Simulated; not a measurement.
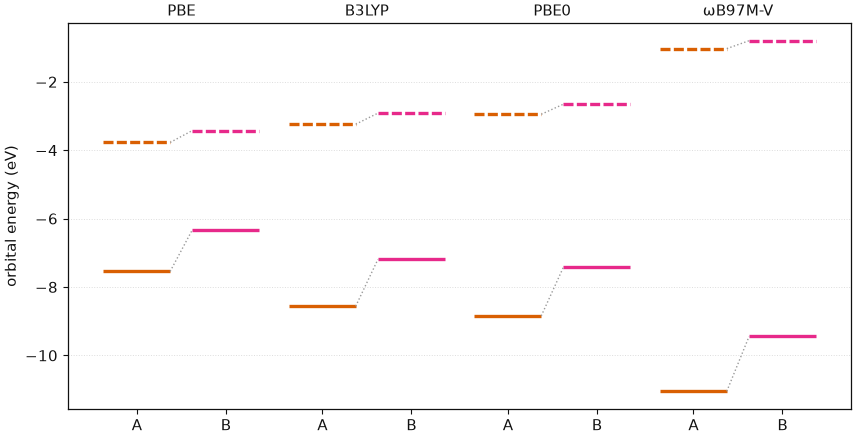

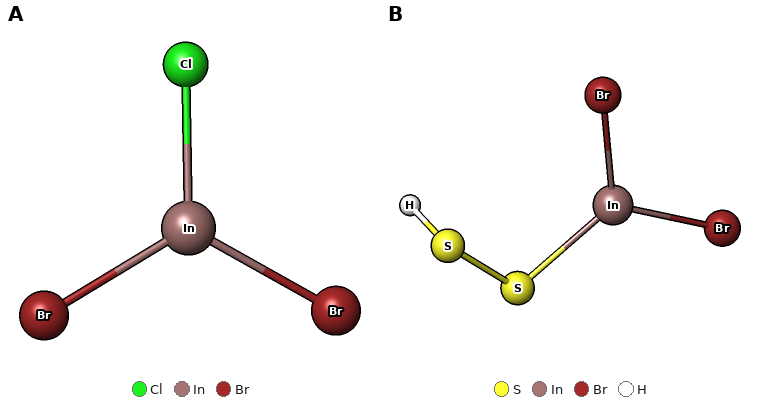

One change: A, InBr₂Cl (SMILES [Cl][In]([Br])[Br]), becomes B, InHS₂Br₂ (SMILES S[S][In]([Br])[Br]). Cl on In is replaced by HS₂. HOMO (solid) and LUMO (dashed) computed in def2-TZVPP at PBE0-D4/def2-TZVP geometries, both minima by their frequencies, gas phase.

Q: What does the change do to HOMO and LUMO?

A: PBE: the HOMO rises by 1.22 eV, the LUMO rises by 0.35 eV, and the separation goes from 3.77 to 2.90 eV. B3LYP: the HOMO rises by 1.37 eV, the LUMO rises by 0.32 eV, and the separation goes from 5.32 to 4.27 eV. PBE0: the HOMO rises by 1.43 eV, the LUMO rises by 0.30 eV, and the separation goes from 5.90 to 4.76 eV. ωB97M-V: the HOMO rises by 1.60 eV, the LUMO rises by 0.23 eV, and the separation goes from 10.02 to 8.65 eV.

Q: Do the functionals agree on the effect?

A: They agree on the direction for both levels; the HOMO shift lies between 1.22 and 1.60 eV and the LUMO shift between 0.23 and 0.35 eV, while the separations themselves differ by up to 6.2 eV between functionals.

Note: core potentials past krypton; spin-orbit coupling is left out, and with In it can shift these values; one conformer of each flexible molecule.
